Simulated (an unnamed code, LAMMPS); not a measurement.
# Amorphous Al2O3 (175 atoms) in motion, part 2 of 2

How do the atoms of amorphous Al2O3 (175 atoms) move, and what local order do they keep?

unnamed code; Kohn-Sham DFT, RPBE, PAW (set soft_2), plane waves.

The cell: 70 Al and 105 O. The quench rate of 50 K/ps is many orders above laboratory rates. The network of bonds at the start is that of the classical potential that made the cell. Sampling is at Γ alone, for a cell whose shortest periodic width is 12 Å.

So far. Step 3 (Dynamics started at 300 K): Mean square displacement from the first frame to the last: Al 0.051 Å², O 0.061 Å².

**3. Dynamics started at 300 K (continued)**

Mean square displacement against time lag:

```tsv
time lag (fs)	Al (Å²)	O (Å²)
1.0	3.7e-5	6.5e-5
6.0	0.00132	0.00229
9.0	0.00289	0.00494
14.0	0.00650	0.0107
19.0	0.0108	0.0169
23.0	0.0143	0.0215
28.0	0.0185	0.0262
33.0	0.0223	0.0299
36.0	0.0244	0.0317
42.0	0.0284	0.0351
```

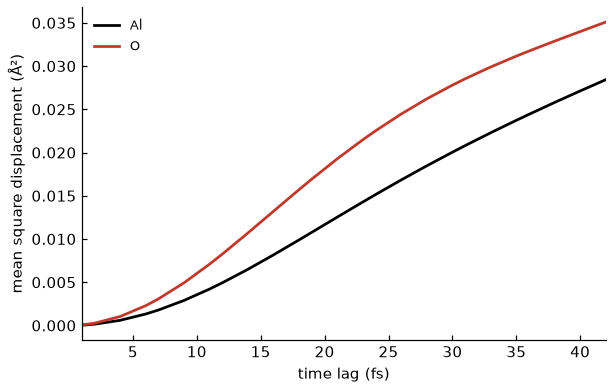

Mean square displacement against time lag.

Over the second half of 84 fs the temperature averages 413 K with swings of 14 K r.m.s. The conserved energy stays within 0.081 meV/atom, peak to peak. From first frame to last O has the largest mean square displacement, 0.061 Å² at the end; the farthest move is 0.61 Å. The mean temperature of 413 K lies well off the 300 K of the input, so the thermostat hasn't yet brought the run to equilibrium. The count of bonds goes from 312 in the first frame to 328 in the last, by one set of cutoffs: 1 pairs passed out of them and 17 came within. The run spans 0.08 ps, too short for its means to be equilibrium values.

**4. Structure statistics late in the run**

The g(r) is a mean over the second half; what follows it is taken at the last frame.

Density 3.33 g/cm³, 10.16 Å³ an atom.

Mean of 16 frames. Pair distribution functions g(r), in bins of 0.2 Å:

```tsv
r (Å)	total	O-O	O-Al	Al-Al
1.60	0.34	0.00	0.70	0.00
1.80	3.29	0.00	6.87	0.00
2.00	0.69	0.00	1.45	0.00
2.20	0.15	0.02	0.29	0.00
2.40	0.37	0.76	0.16	0.10
2.60	1.03	2.31	0.19	0.65
2.80	1.43	2.86	0.30	1.57
3.00	1.34	2.02	0.45	2.51
3.20	1.09	0.97	0.77	2.34
3.40	0.96	0.57	1.09	1.44
3.60	0.91	0.62	1.19	0.75
3.80	0.91	0.51	1.29	0.63
4.00	0.97	0.56	1.38	0.66
4.20	1.04	0.55	1.54	0.57
4.40	1.02	0.74	1.38	0.56
4.60	1.04	1.14	1.00	0.95
4.80	0.96	1.24	0.75	0.94
5.00	1.03	1.50	0.63	1.18
5.20	1.02	1.40	0.64	1.33
5.40	0.95	1.19	0.73	1.04
5.60	1.06	1.15	0.91	1.34
5.80	0.98	0.90	0.99	1.15
6.00	0.94	0.69	1.14	0.89
```

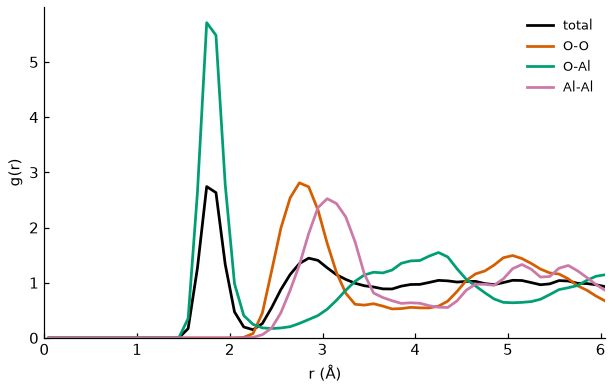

Pair distribution functions, lightly smoothed.

Bonds by pair of elements; cutoffs follow the first minimum of g(r), held within bounds set by covalent radii, and pairs that aren't listed don't count as bonded:

```tsv
pair A-B	cutoff (Å)	bonds	mean length (Å)	spread (Å)	shortest (Å)	B about A	A about B
O-Al	2.43	328	1.85	0.133	1.63	3.12	4.69
```

How many atoms have how many bonded neighbours:

```tsv
element	mean	2	3	4	5	6
Al	4.69	0	0	30	32	8
O	3.12	8	77	19	1	0
```

Bond angles, per cent of each kind in bins of 5°:

```tsv
angle (°)	O-Al-O	Al-O-Al
65–70	0.2	0.3
70–75	2.7	0.3
75–80	6.6	1.1
80–85	7.9	3.9
85–90	8.7	8.0
90–95	9.8	6.9
95–100	9.3	6.1
100–105	11.6	5.5
105–110	9.5	8.0
110–115	6.3	7.4
115–120	6.3	12.9
120–125	3.2	11.6
125–130	3.2	8.5
130–135	1.6	6.9
135–140	1.5	4.4
140–145	1.3	3.0
145–150	1.3	1.4
150–155	1.8	2.2
155–160	1.3	0.8
160–165	2.1	0.6
165–170	1.6	0.3
170–175	1.6	0.0
175–180	0.5	0.0
```

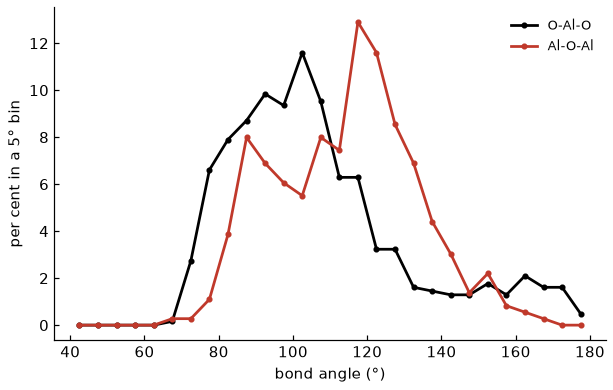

Distributions of the most common bond angles.

Bond angles (no mean is given where the spread exceeds 20°):

```tsv
angle	count	mean (°)	spread (°)
O-Al-O	620	-	-
Al-O-Al	363	114	18.9
```

Oxygen atoms by the number of network formers (Si, P, Ge, B, Al, As, Ga) bound to them:

```tsv
network formers bound to O	O atoms	per cent
0	0	0
1	0	0
2	8	7.6
3	77	73.3
4	19	18.1
5	1	1
```

Network units: each former by its oxygen neighbours and how many of them bridge to another former:

```tsv
former	O neighbours	bridging O	atoms
Al	4	4	30
Al	5	5	32
Al	6	6	8
```

Bond length by coordination (bonds to H left out):

```tsv
element	coordination	atoms	mean bond length (Å)
Al	4	30	1.76
Al	5	32	1.89
Al	6	8	1.93
O	2	8	1.73
O	3	77	1.82
O	4	19	1.95
O	5	1	2.04
```

Rings of the network by King's shortest-path rule, up to 12 atoms, one path for each pair of neighbours; H, halogens, alkali and alkaline-earth atoms are left out, and the last column divides by all other atoms, bonded or not:

```tsv
ring size (atoms)	rings	per network atom
4	65	0.371
6	139	0.794
8	167	0.954
10	12	0.069
```

First main peaks of g(r), for some of the pairs, lie near 2.8 Å (O-O) and 1.8 Å (O-Al). Counting bonds as in the table, 46 % of Al atoms have 5 and 73 % of O atoms have 3 bonded neighbours. 8 % of the oxygens bridge two formers (Al) and 0 % are non-bridging; 73 % join three; 18 % join four; 1 % join five. The commonest Al unit has 5 oxygens, 5 of them shared with other formers (32 of 70 atoms). Bonds at O atoms with 2 neighbours average 1.73 Å, against 1.95 Å at those with 4. Rings of 8 atoms are the most common (44 % of those counted); sizes run from 4 to 10.

**5. Single point at the last frame**

The last frame is solved again with fuller output, to read the electronic structure of a thermally displaced geometry.

Input file input.yaml:

```yaml
crystal:
  lattice:
    - [12.11643, 0.0, 0.0]
    - [0.0, 12.11643, 0.0]
    - [0.0, 0.0, 12.11643]
  atoms:
    - { symbol: Al, position: [0.23038, 0.68972, 0.78957] }
    - { symbol: Al, position: [0.14022, 0.72351, 0.54326] }
    - { symbol: Al, position: [0.76452, 0.16502, 0.45373] }
    - { symbol: Al, position: [0.83875, 0.76045, 0.57695] }
    - { symbol: Al, position: [0.4288, 0.55623, 0.23491] }
    - { symbol: Al, position: [0.96943, 0.14706, 0.22765] }
    - { symbol: Al, position: [0.54459, 0.69594, 0.06775] }
    - { symbol: Al, position: [0.16872, 0.39293, 0.74107] }
    - { symbol: Al, position: [0.09445, 0.15998, 0.79612] }
    - { symbol: Al, position: [0.70522, 0.62469, 0.29721] }
    - { symbol: Al, position: [0.17446, 0.0008, 0.56035] }
    - { symbol: Al, position: [0.54241, 0.22388, 0.15727] }
    - { symbol: Al, position: [0.35524, 0.17364, 0.46612] }
    - { symbol: Al, position: [0.00788, 0.7469, 0.75944] }
    - { symbol: Al, position: [0.32865, 0.62298, 0.41508] }
    - { symbol: Al, position: [0.63969, 0.3991, 0.36407] }
    - { symbol: Al, position: [0.06846, 0.01647, 0.99873] }
    - { symbol: Al, position: [0.16539, 0.58516, 0.20316] }
    - { symbol: Al, position: [0.00886, 0.57814, 0.41501] }
    - { symbol: Al, position: [0.72991, 0.87233, 0.38177] }
    - { symbol: Al, position: [0.998, 0.77756, 0.98072] }
    - { symbol: Al, position: [0.29435, 0.61867, 0.0372] }
    - { symbol: Al, position: [0.65432, 0.45826, 0.12743] }
    - { symbol: Al, position: [0.41146, 0.33805, 0.33062] }
    - { symbol: Al, position: [0.59883, 0.02423, 0.93942] }
    - { symbol: Al, position: [0.47143, 0.43781, 0.54233] }
    - { symbol: Al, position: [0.7569, 0.34143, 0.60745] }
    - { symbol: Al, position: [0.35709, 0.24082, 0.77098] }
    - { symbol: Al, position: [0.93845, 0.33236, 0.79915] }
    - { symbol: Al, position: [0.98711, 0.56548, 0.94123] }
    - { symbol: Al, position: [0.52355, 0.43595, 0.95437] }
    - { symbol: Al, position: [0.94386, 0.66999, 0.19127] }
    [... 137 atom lines left out ...]
    - { symbol: O, position: [0.2847, 0.28918, 0.38363] }
    - { symbol: O, position: [0.47129, 0.75888, 0.93858] }
    - { symbol: O, position: [0.45322, 0.14732, 0.70972] }
    - { symbol: O, position: [0.77217, 0.47573, 0.04253] }
    - { symbol: O, position: [0.43716, 0.28501, 0.52505] }
    - { symbol: O, position: [0.50345, 0.44039, 0.3896] }
kpoints:
  mp_grid: { grid: [1, 1, 1] }
hamiltonian:
  xc: rpbe
scf:
  occupations: { method: gaussian, width: 0.025 }
output:
  forces: true
  stress: true
  populations: true
  dos:
    method: { smearing: { sigma: 0.1 } }
    de: 0.1
    projected: { site_lists: { Al: [Al], O: [O] } }
  eigenvalues: true
  write_density: true
  write_potential: true
  volumetric_format: npy
  elf: true
```

Started as:

```console
$ dft run input.yaml --threads 4 --pin off --max-ram 8192MiB --backend cpu --events-out ev --progress --plain --runs-dir out
```

Numbers of over 12 decimals in the logs are rounded to 6 here.

What it wrote:

```text
[...]
Crystal: 175 atoms, lattice volume = 1778.787 Å³
Basis set: ecut = 420 eV, 34697 PW (Γ), exchange–correlation on 162×162×162 points (8 copies of the dense FFT grid, shifted against one another)
Bands: 595, of which v1, the nominal top of the filled ones, is band 420 counted from 1 (419 counted from 0)
Symmetry: 1 space group operations
[...]
k-points: 1
[...]
SCF iter   1: F=—  HF=-97809.852815 eV  |F-HF|=—  |Δ(HF+E_count)|=         —  Δρ=4.78e-3  dr2=4.47e-1  ethr=1.77e-3  ⟨swp⟩=6.0  Hψ=2672  notcnv=0  defer=81
[...]
SCF iter  10: F=-97809.790859 eV  HF=-97809.790859 eV  |F-HF|=1.06e-8  |Δ(HF+E_count)|=   3.81e-8  Δρ=1.51e-6  dr2=3.13e-8  ethr=1.19e-11  ⟨swp⟩=20.0  Hψ=5042  notcnv=0
SCF 1 converged in 10 iterations: F = -97809.790859 eV  dr2 = 3.13e-8
[...]
SCF converged after 10 iterations
Free energy (F): -97809.790859 eV
[...]
Internal energy: -97809.790859 eV  (E = F + TS)
E sigma→0 (E₀):  -97809.790859 eV
Fermi energy:    8.255041 eV
[...]
--- Forces (eV/Å), atoms counted from 1 ---
  atom   1  Al    -0.64729355     0.22345724     0.58056029
  atom   2  Al    -0.70489956     0.99458515     0.47210946
  atom   3  Al     1.72509984    -0.26429649     1.76594968
  atom   4  Al     0.65576846     0.46131700    -0.37491911
  atom   5  Al     0.43310063    -1.00871387     0.44692228
  atom   6  Al    -0.49974774     0.19747454    -0.46817177
  atom   7  Al    -0.34602510    -0.34190894    -0.38458730
  atom   8  Al    -1.49990527    -0.29201510     0.49730011
  atom   9  Al    -1.63667294    -0.76330582     0.95887240
  atom  10  Al    -0.99471393    -0.61484800     0.49529348
  atom  11  Al     0.37661745     1.45478757    -1.65086741
  atom  12  Al    -0.49957918    -0.01192143    -1.80878333
  atom  13  Al     0.06497908    -0.34264839    -0.58895691
  atom  14  Al    -1.27757264    -0.89433463    -1.36509189
[...]
atom 174  O      0.20357853     1.18245315     0.28583127
  atom 175  O     -0.53029583    -0.50541044     0.82908435
  max |Σ_I F_I| component: 1.64e-4 eV/Å
--- Stress (GPa, compression-positive) ---
       14.477067       0.020687      -1.007360
        0.020678      13.221868       0.210183
       -1.007356       0.210194      14.334514
  P = ⅓ Tr σ = 14.0111 GPa (140.111 kbar)
--- Band table (eV) ---
[...]
--- Löwdin populations: 175 sites ---
  site symbol       q [e]
     0     Al      1.6914
     1     Al      1.6148
     2     Al      1.6985
[...]
174      O      6.8277
  spilling = 0.008471 (of n_electrons = 840.000000)
```

Elapsed: 41 s, on 4 threads of Intel Xeon Platinum 8259CL at 2.50GHz (Skylake/Cascade Lake), shared host; peak memory 2.8 GiB.

Numbers from this run:

| Quantity | Value |
| --- | --- |
| free energy | -97809.7909 eV |
| free energy per atom | -558.9131 eV/atom |
| SCF cycles | 10 |
| pressure | 14.01 GPa |
| r.m.s. force component | 0.8445 eV/Å |
| longest force | 3.368 eV/Å |
| Fermi energy | 8.255 eV |
| gap (highest filled to lowest empty level) | 3.861 eV |
| spilling of the projection | 0.008471 |

Neighbours are counted within 2.43 Å (O-Al), the cutoffs taken from the dynamics.

Length of the force by element and coordination:

```tsv
element	coordination	atoms	mean length of the force (eV/Å)	spread	least	most
Al	all	70	1.42	0.606	0.428	2.73
Al	4	30	1.56	0.548	0.428	2.41
Al	5	32	1.28	0.606	0.435	2.73
Al	6	8	1.48	0.680	0.713	2.48
O	all	105	1.27	0.601	0.178	3.37
O	2	8	1.06	0.560	0.178	2.01
O	3	77	1.29	0.629	0.243	3.37
O	4	19	1.28	0.474	0.757	2.79
O	5	1	0.694	0	0.694	0.694
```

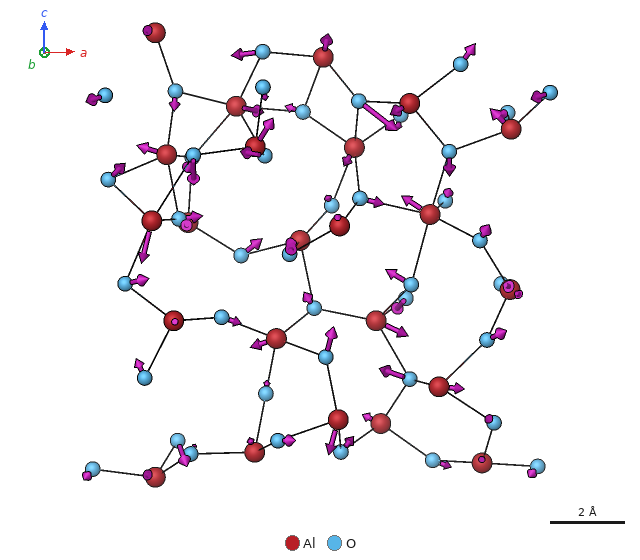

Forces as arrows; the longest in the cell is 3.37 eV/Å. Drawn is a slice 4 Å thick, seen along the normal of the ac plane. Bonds to atoms that aren't drawn are left out.

Löwdin charges by element and coordination (they lack the spilled electrons, 0.041 e an atom on average):

```tsv
element	coordination	atoms	mean charge (e)	spread	least	most
Al	all	70	1.36	0.0351	1.29	1.43
Al	4	30	1.39	0.0306	1.32	1.43
Al	5	32	1.35	0.0193	1.32	1.39
Al	6	8	1.33	0.0232	1.29	1.36
O	all	105	-0.841	0.0193	-0.883	-0.793
O	2	8	-0.859	0.0193	-0.883	-0.834
O	3	77	-0.845	0.0152	-0.876	-0.798
O	4	19	-0.820	0.0149	-0.841	-0.793
O	5	1	-0.797	0	-0.797	-0.797
```

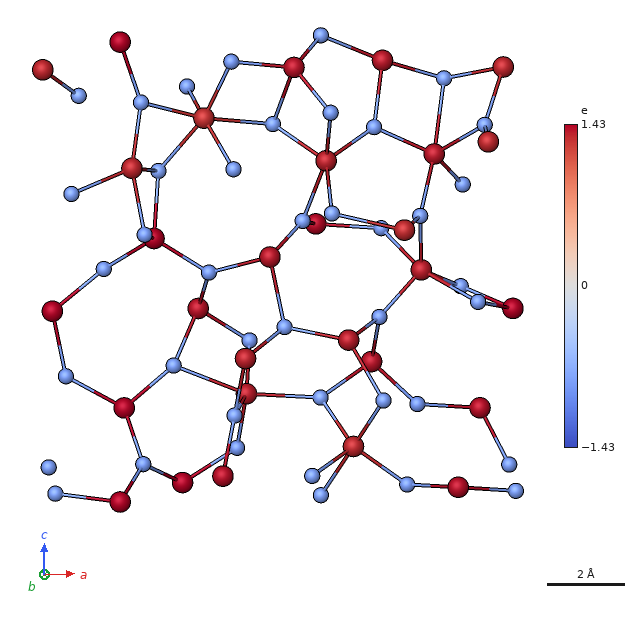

Atoms coloured by Löwdin charge. Drawn is a slice 4 Å thick, seen along the normal of the ac plane. Bonds to atoms that aren't drawn are left out.

States in the cell by windows of 1 eV, zero at the Fermi level; the larger projections on atomic orbitals stand beside the total:

```tsv
from (eV)	to (eV)	total	O p	Al p	Al s
-18	-17	2.4	0.0	0.3	0.1
-17	-10	0.0	0.0	0.0	0.0
-10	-9	7.2	5.4	0.5	1.1
-9	-8	58.4	44.1	4.5	8.3
-8	-7	71.0	54.7	8.7	5.4
-7	-6	90.1	72.7	11.4	3.1
-6	-5	101.8	87.7	9.5	1.8
-5	-4	115.2	105.0	6.4	1.1
-4	-3	115.9	109.3	3.5	0.6
-3	-2	68.4	65.5	1.4	0.2
-2	-1	2.2	2.1	0.0	0.0
-1	1	0.0	0.0	0.0	0.0
1	2	1.9	0.1	0.1	1.1
2	3	0.1	0.0	0.0	0.1
3	4	12.0	2.0	3.9	2.9
4	5	29.1	4.8	13.0	4.8
```

Between -22 and -18 eV lie 208 more states.

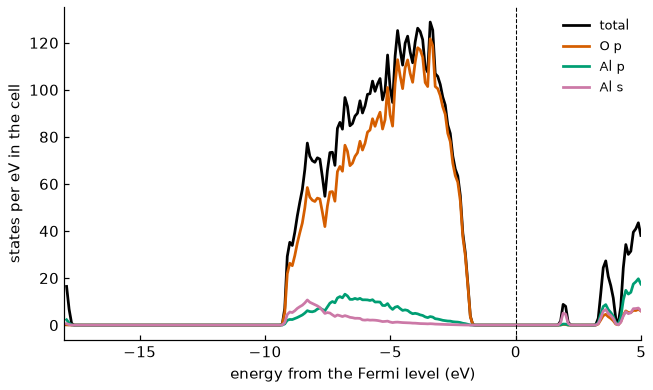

Total and projected density of states, with the broadening of the input.

The levels nearest the highest filled one (over half full), pooled over k-points and spins:

```tsv
level less the highest filled one (eV)	occupation
-0.279	2
-0.253	2
-0.185	2
-0.126	2
-0.0723	2
0	2
3.86	0
5.34	0
5.44	0
5.49	0
5.56	0
5.67	0
```

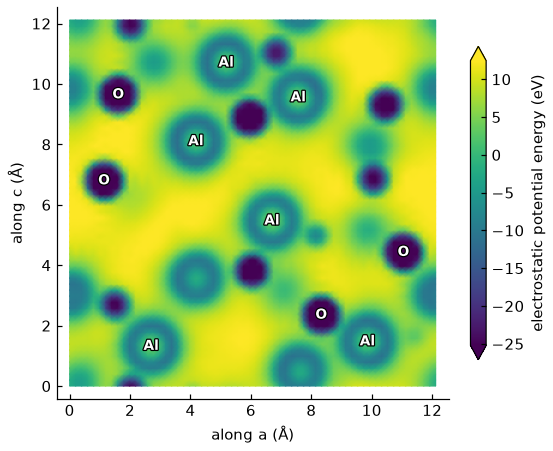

Electrostatic potential energy in the ac plane at fractional y = 0.160, with atoms of Al and O within 0.2 Å of it. With pseudopotentials it is smooth inside the atoms' cores, unlike the true potential. The map starts off the cell's origin, so that atoms lie inside it.

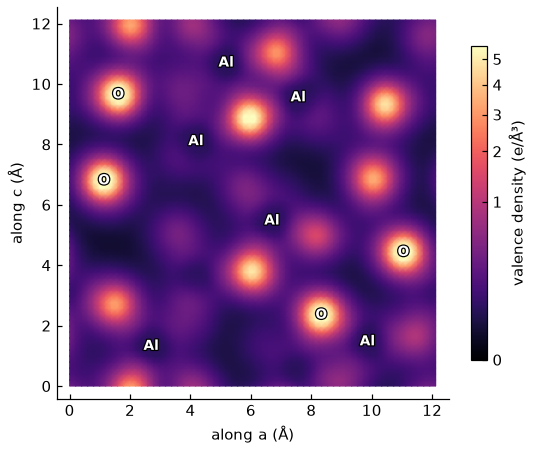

Valence density in the ac plane at fractional y = 0.160, with atoms of Al and O within 0.2 Å of it. It is the smooth field of the valence electrons, not physical close to the nuclei. The map starts off the cell's origin, so that atoms lie inside it. The colour scale is stretched toward low values.

Mean Löwdin charges: Al +1.36, O -0.84 e (they miss 0.85 % of the electrons, so they add up to more than the cell's charge). The largest share in the top eV of filled states is O p (97 % of the projected weight), and in the lowest eV of empty states Al s (60 % of the projected weight).

A closer look about O85, picked at random: 11 atoms, nearest first, numbered in the order of the input, with positions taken from that point.

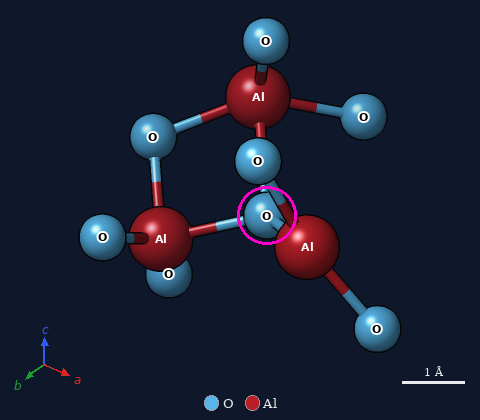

The atoms of the table, within 2.9 Å (arrows a, b, c point along x, y, z); some may hide others; the central atom is ringed.

```tsv
atom	x	y	z	distance (Å)	bonds	Löwdin charge (e)	Fx	Fy	Fz (eV/Å)
O85	0.00	0.00	0.00	0.00	3	-0.85	-0.35	0.71	0.26
Al7	0.00	-1.19	-1.30	1.76	5	1.35	-0.35	-0.34	-0.38
Al48	-1.04	1.51	-0.06	1.83	5	1.37	1.20	-1.39	-1.60
Al49	-0.32	-0.09	2.17	2.19	6	1.36	0.80	-0.10	-0.35
O114	-1.47	1.19	1.60	2.48	3	-0.86	-1.43	-0.35	1.93
O111	-1.59	-2.04	-0.77	2.70	3	-0.86	0.74	0.26	-0.58
O161	1.44	-0.56	2.28	2.75	3	-0.86	-0.36	-1.74	-0.04
O87	1.64	-0.87	-2.03	2.75	3	-0.87	-0.35	1.95	0.07
O126	0.03	2.81	0.43	2.84	3	-0.83	0.96	1.58	1.10
O144	-1.23	-1.61	2.02	2.86	3	-0.86	0.34	-0.01	-0.57
O98	-2.52	0.99	-0.97	2.88	3	-0.84	-1.25	-0.70	0.88
```

The column of bonds counts only the pairs O-Al within 2.43 Å; other neighbours, such as metal atoms beside each other in a compound, aren't counted, and periodic images can show an atom twice.

**6. Outcome**

```yaml
mean_temperature_second_half: 413 K
temperature_swing_second_half: 13.61 K
slope_of_the_conserved_energy_against_time_by_least_squares: -0.1867 meV/atom/ps
free_energy_per_atom: -558.9131 eV/atom
pressure: 14.01 GPa
r_m_s_force_component: 0.8445 eV/Å
spacing_of_highest_filled_and_lowest_empty_level: 3.861 eV
wall_time_of_the_2_dft_runs: 18 min
```

Over the second half of 84 fs the temperature averages 413 K with swings of 14 K r.m.s. The conserved energy stays within 0.081 meV/atom, peak to peak. The mean temperature of 413 K lies well off the 300 K of the input, so the thermostat hasn't yet brought the run to equilibrium. The count of bonds goes from 312 in the first frame to 328 in the last, by one set of cutoffs: 1 pairs passed out of them and 17 came within. The run spans 0.08 ps, too short for its means to be equilibrium values. Counting bonds as in the table, 46 % of Al atoms have 5 and 73 % of O atoms have 3 bonded neighbours. 8 % of the oxygens bridge two formers (Al) and 0 % are non-bridging; 73 % join three; 18 % join four; 1 % join five.

The highest filled and lowest empty levels differ by 3.86 eV (at Γ alone); a semilocal functional tends to put such gaps too low. In a disordered cell it changes from sample to sample, and tail or defect levels can set it.

Caveats: The network of bonds at the start is that of the classical potential that made the cell; in DFT 1 of its 312 bonded pairs passed out of the cutoffs and 17 came within them. The classical run held zero pressure, yet DFT finds 14 GPa in this frame, which points to a density or bond lengths far off those of this functional.

Calculation beside experiment:

```tsv
quantity	measured	this cell	difference	method of the measurement
density	3.05 g/cm³	3.33 g/cm³	+9.2 %	mass density measurement
number of O about Al	4.73	4.69	-0.9 %	27Al MAS NMR
```

The cell differs from the measured neighbour counts by up to 0.9 % and density by up to 9.2 %. The density was fixed when the cell was made, not found by DFT. The network comes from the model that made the cell; in DFT 1 of its 312 bonded pairs passed out of the cutoffs and 17 came within them. Our coordination numbers hang on a cutoff, and experiments count neighbours in their own ways.

[Logs are printed without paths, hosts, clocks, repeated set-up lines and the standing remarks that a program may print on its own settings, such as how far it seeks lower states.]

[Hosts, paths, dates, database ids (printed as entryN), source tags and the programs' standing remarks are cut or masked in the printed files.]
